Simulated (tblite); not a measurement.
## Geometry relaxation of C7H11Cl

System: C7H11Cl.
Method: GFN2-xTB geometry optimisation, gas phase (tblite 0.8.0).

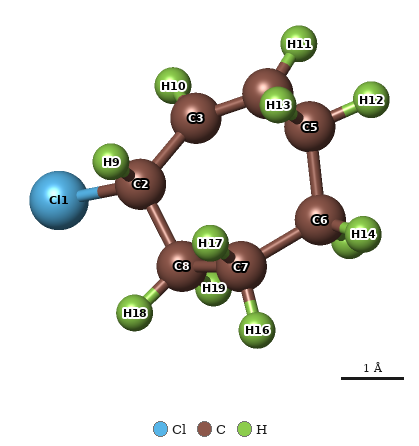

*The input geometry (ball-and-stick view, seen at a tilt; atoms are numbered from 1 in the order of the input).*

Bond lengths as drawn: C–C 1.33 to 1.53 Å, C–Cl 1.79 Å and C–H 1.08 to 1.11 Å.

### The input
```
{"job": {"xc": "GFN2-xTB", "basis": "xTB", "kind": "relax"}, "charge": 0, "multiplicity": 1}
Cl    -3.139300     1.214600    -0.129800
C     -1.498100     0.649300     0.291000
C     -0.495200     1.657400    -0.198300
C      0.832100     1.557100    -0.214800
C      1.641100     0.386800     0.289900
C      1.232600    -0.969700    -0.286100
C     -0.083900    -1.499600     0.254500
C     -1.315100    -0.764700    -0.253900
H     -1.466000     0.627600     1.396900
H     -0.919000     2.600500    -0.564600
H      1.406400     2.395800    -0.577700
H      2.681100     0.567700    -0.006900
H      1.628900     0.373500     1.388900
H      2.026900    -1.689900    -0.022300
H      1.204800    -0.923600    -1.377600
H     -0.172100    -2.553000    -0.032600
H     -0.072900    -1.494800     1.358200
H     -2.194800    -1.378200     0.028000
H     -1.307300    -0.747600    -1.350000
```

The first line tells a small driver script what to run in tblite; the rest is the geometry in Å.

Machine: 1 CPU thread, shared host.

Run as:
```bash
OMP_NUM_THREADS=1 python <driver script> task.json out
```

### The program's output
```
step      E/eV     max force
  0    -683.93316    0.754
  1    -683.96177    0.306
  2    -683.96781    0.266
  3    -683.97434    0.167
  4    -683.97728    0.152
  5    -683.97936    0.082
  6    -683.98066    0.073
  7    -683.98156    0.091
  8    -683.98237    0.089
  9    -683.98312    0.059
 10    -683.98382    0.058
 11    -683.98460    0.087
 12    -683.98561    0.109
 13    -683.98686    0.107
 14    -683.98814    0.083
 15    -683.98926    0.085
 16    -683.99030    0.110
 17    -683.99148    0.118
 18    -683.99274    0.088
 19    -683.99381    0.079
 20    -683.99458    0.065
 21    -683.99510    0.055
 22    -683.99552    0.047
 23    -683.99593    0.053
 24    -683.99639    0.056
 25    -683.99699    0.066
 26    -683.99784    0.074
 27    -683.99896    0.080
 28    -684.00023    0.101
 29    -684.00162    0.121
 30    -684.00325    0.110
 31    -684.00520    0.117
 32    -684.00740    0.102
 33    -684.00941    0.089
 34    -684.01093    0.096
 35    -684.01212    0.079
 36    -684.01317    0.064
 37    -684.01400    0.062
 38    -684.01454    0.056
 39    -684.01494    0.047
 40    -684.01530    0.051
 41    -684.01567    0.053
 42    -684.01596    0.032
 43    -684.01596    0.032
 44    -684.01606    0.025
 45    -684.01618    0.023
 46    -684.01623    0.026
 47    -684.01631    0.026
 48    -684.01640    0.017
 49    -684.01644    0.016
 50    -684.01649    0.015
 51    -684.01652    0.016
 52    -684.01655    0.011
 53    -684.01657    0.011
 54    -684.01660    0.010
 55    -684.01662    0.012
 56    -684.01663    0.009
 57    -684.01664    0.008
 58    -684.01665    0.007
 59    -684.01666    0.007
 60    -684.01667    0.006
 61    -684.01668    0.006
 62    -684.01668    0.005
 63    -684.01669    0.006
 64    -684.01669    0.007
 65    -684.01670    0.005
 66    -684.01670    0.005
 67    -684.01671    0.004
 68    -684.01671    0.004
```

### Trajectory as extended XYZ (Å, eV, eV/Å), 6 of the 12 frames kept, from step=0 to step=68
```
19
Properties=species:S:1:pos:R:3:forces:R:3 step=0 energy=-683.93316
Cl   -3.1393    1.2146   -0.1298   -0.1160   0.0190  -0.0310
C    -1.4981    0.6493    0.2910    0.5210  -0.0230   0.3220
C    -0.4952    1.6574   -0.1983    0.1950   0.5240  -0.3210
C     0.8321    1.5571   -0.2148   -0.4690  -0.4640   0.3660
C     1.6411    0.3868    0.2899    0.2660   0.3810  -0.3150
C     1.2326   -0.9697   -0.2861    0.4080  -0.1830   0.2630
C    -0.0839   -1.4996    0.2545    0.0090  -0.2400   0.4050
C    -1.3151   -0.7647   -0.2539   -0.5780  -0.4310  -0.1780
H    -1.4660    0.6276    1.3969   -0.0380  -0.0490  -0.2410
H    -0.9190    2.6005   -0.5646    0.0340  -0.4620   0.1320
H     1.4064    2.3958   -0.5777   -0.0290   0.0140  -0.0240
H     2.6811    0.5677   -0.0069   -0.0520  -0.0390   0.0880
H     1.6289    0.3735    1.3889   -0.1720  -0.1120  -0.1950
H     2.0269   -1.6899   -0.0223   -0.2200   0.1710  -0.0520
H     1.2048   -0.9236   -1.3776   -0.0910   0.1110   0.0670
H    -0.1721   -2.5530   -0.0326   -0.0490   0.0780  -0.0850
H    -0.0729   -1.4948    1.3582    0.0390   0.1630  -0.2940
H    -2.1948   -1.3782    0.0280    0.2430   0.3890  -0.0100
H    -1.3073   -0.7476   -1.3500    0.0980   0.1530   0.1020
19
Properties=species:S:1:pos:R:3:forces:R:3 step=12 energy=-683.98561
Cl   -3.1325    1.2043   -0.1121    0.0720  -0.0070   0.0820
C    -1.4665    0.6408    0.3032   -0.0960   0.0030  -0.0110
C    -0.4907    1.6527   -0.2093   -0.0350   0.0100  -0.0020
C     0.8285    1.5455   -0.2127   -0.0280   0.0060   0.0440
C     1.6455    0.3919    0.2839    0.0230  -0.0170  -0.0020
C     1.2391   -0.9694   -0.2835   -0.0060  -0.0240   0.0090
C    -0.0830   -1.5001    0.2618   -0.0080  -0.0330   0.0150
C    -1.3144   -0.7664   -0.2616   -0.0150  -0.0190  -0.0100
H    -1.4398    0.6025    1.3995    0.0100   0.0210  -0.0330
H    -0.9436    2.5583   -0.5851    0.0200   0.0300  -0.0300
H     1.3937    2.3880   -0.5858    0.0310  -0.0110  -0.0420
H     2.6887    0.5726    0.0209    0.0360   0.0050   0.0140
H     1.5901    0.3476    1.3766   -0.0460   0.0140  -0.0010
H     2.0235   -1.6875   -0.0288   -0.0050   0.0170  -0.0150
H     1.1852   -0.9111   -1.3729    0.0000   0.0260   0.0180
H    -0.1743   -2.5492   -0.0260   -0.0070  -0.0350  -0.0070
H    -0.0729   -1.4617    1.3538    0.0160   0.0230   0.0030
H    -2.2059   -1.3319    0.0222    0.0320  -0.0290  -0.0280
H    -1.2804   -0.7176   -1.3517    0.0050   0.0190  -0.0030
19
Properties=species:S:1:pos:R:3:forces:R:3 step=24 energy=-683.99639
Cl   -3.1328    1.2095    0.0108   -0.0110   0.0040   0.0030
C    -1.4565    0.6374    0.3166    0.0450  -0.0020   0.0030
C    -0.4948    1.6449   -0.2350    0.0010   0.0310   0.0140
C     0.8246    1.5361   -0.2296    0.0030   0.0190  -0.0020
C     1.6250    0.3890    0.3082    0.0090   0.0270   0.0190
C     1.2352   -0.9650   -0.2867    0.0120   0.0050  -0.0100
C    -0.0834   -1.4984    0.2607   -0.0080  -0.0180   0.0040
C    -1.3059   -0.7599   -0.2788   -0.0150  -0.0100  -0.0020
H    -1.3692    0.5843    1.4080    0.0200  -0.0050   0.0040
H    -0.9460    2.5336   -0.6504   -0.0190   0.0070  -0.0250
H     1.4007    2.3513   -0.6455   -0.0060  -0.0040  -0.0190
H     2.6801    0.5731    0.1030    0.0250   0.0040  -0.0020
H     1.5067    0.3388    1.3945   -0.0140   0.0160   0.0300
H     2.0265   -1.6820   -0.0600    0.0120  -0.0210   0.0330
H     1.1701   -0.8770   -1.3720    0.0140  -0.0070  -0.0380
H    -0.1759   -2.5540   -0.0004   -0.0050  -0.0180  -0.0530
H    -0.0721   -1.4330    1.3508   -0.0160  -0.0220   0.0280
H    -2.1997   -1.3368   -0.0361   -0.0340  -0.0080   0.0260
H    -1.2424   -0.6825   -1.3657   -0.0130   0.0010  -0.0120
19
Properties=species:S:1:pos:R:3:forces:R:3 step=43 energy=-684.01596
Cl   -3.0918    1.2348    0.2575   -0.0020   0.0000   0.0040
C    -1.3986    0.6455    0.3512    0.0050   0.0130   0.0120
C    -0.4940    1.6427   -0.3047   -0.0150  -0.0050  -0.0030
C     0.8253    1.5399   -0.2905   -0.0070   0.0090  -0.0140
C     1.5748    0.4194    0.3639   -0.0010   0.0320   0.0040
C     1.2440   -0.9463   -0.2496    0.0090   0.0120   0.0030
C    -0.0944   -1.5252    0.2025   -0.0030  -0.0040  -0.0040
C    -1.3155   -0.7436   -0.2804   -0.0020   0.0180  -0.0050
H    -1.1741    0.5695    1.4213   -0.0150   0.0210   0.0050
H    -0.9760    2.4650   -0.8121    0.0040  -0.0090   0.0030
H     1.4173    2.2916   -0.7929   -0.0080  -0.0070   0.0040
H     2.6460    0.5997    0.2620   -0.0030  -0.0010   0.0160
H     1.3395    0.3978    1.4326    0.0060  -0.0260  -0.0080
H     2.0313   -1.6474    0.0351    0.0020  -0.0300  -0.0060
H     1.2515   -0.8594   -1.3379    0.0150  -0.0050  -0.0030
H    -0.1733   -2.5456   -0.1779   -0.0060  -0.0190  -0.0130
H    -0.1161   -1.5819    1.2935    0.0170   0.0110   0.0130
H    -2.2138   -1.3046   -0.0144    0.0020   0.0020   0.0110
H    -1.2918   -0.6425   -1.3666    0.0020  -0.0080  -0.0210
19
Properties=species:S:1:pos:R:3:forces:R:3 step=55 energy=-684.01662
Cl   -3.0956    1.2352    0.2559   -0.0020   0.0010  -0.0040
C    -1.4016    0.6486    0.3530    0.0050  -0.0070   0.0030
C    -0.4961    1.6428   -0.3044    0.0120   0.0000   0.0010
C     0.8231    1.5378   -0.2904   -0.0040   0.0000  -0.0010
C     1.5745    0.4184    0.3641    0.0000  -0.0070   0.0000
C     1.2484   -0.9473   -0.2532   -0.0060  -0.0040   0.0030
C    -0.0919   -1.5232    0.2000   -0.0010  -0.0030  -0.0010
C    -1.3151   -0.7407   -0.2783    0.0040  -0.0040  -0.0010
H    -1.1802    0.5776    1.4238   -0.0050   0.0010   0.0060
H    -0.9763    2.4642   -0.8140   -0.0030   0.0050  -0.0020
H     1.4148    2.2882   -0.7941    0.0030   0.0030  -0.0060
H     2.6456    0.6022    0.2687   -0.0020   0.0010   0.0040
H     1.3356    0.3877    1.4316   -0.0010   0.0010  -0.0010
H     2.0319   -1.6529    0.0337    0.0000   0.0060  -0.0030
H     1.2611   -0.8617   -1.3417   -0.0020   0.0020   0.0060
H    -0.1752   -2.5442   -0.1799    0.0010   0.0020  -0.0010
H    -0.1076   -1.5781    1.2917    0.0030   0.0010  -0.0050
H    -2.2114   -1.3036   -0.0086    0.0040   0.0010   0.0030
H    -1.2938   -0.6416   -1.3653   -0.0060   0.0010   0.0000
19
Properties=species:S:1:pos:R:3:forces:R:3 step=68 energy=-684.01671
Cl   -3.0952    1.2357    0.2503    0.0040  -0.0010   0.0010
C    -1.4009    0.6491    0.3540   -0.0020   0.0030  -0.0010
C    -0.4949    1.6431   -0.3036   -0.0020   0.0000  -0.0010
C     0.8242    1.5374   -0.2914    0.0010  -0.0010  -0.0020
C     1.5741    0.4180    0.3649   -0.0020   0.0000   0.0010
C     1.2489   -0.9470   -0.2542    0.0010   0.0010   0.0000
C    -0.0907   -1.5237    0.1988    0.0010   0.0000   0.0000
C    -1.3147   -0.7408   -0.2762   -0.0010   0.0010   0.0010
H    -1.1838    0.5798    1.4259    0.0000   0.0000  -0.0020
H    -0.9758    2.4646   -0.8128    0.0030   0.0000  -0.0020
H     1.4160    2.2858   -0.7983    0.0010   0.0010   0.0020
H     2.6454    0.6020    0.2740   -0.0020   0.0000  -0.0010
H     1.3308    0.3872    1.4312    0.0000  -0.0010   0.0020
H     2.0333   -1.6521    0.0309    0.0010   0.0000   0.0000
H     1.2611   -0.8597   -1.3425   -0.0020   0.0020   0.0000
H    -0.1742   -2.5440   -0.1828   -0.0010  -0.0010  -0.0030
H    -0.1053   -1.5805    1.2903    0.0020   0.0000   0.0010
H    -2.2098   -1.3036   -0.0027   -0.0010  -0.0010   0.0000
H    -1.2981   -0.6419   -1.3634    0.0000  -0.0010   0.0010
```

### Results in brief

- outcome: converged
- total energy: −684.0167 eV
- peak memory: 0.18 GiB

Time and hardware: the GFN2-xTB geometry optimisation behind this (19 atoms in its input) took 0.5 s (wall time) on one thread of Arm Neoverse V1. The machine was shared with other jobs, which can slow a run.
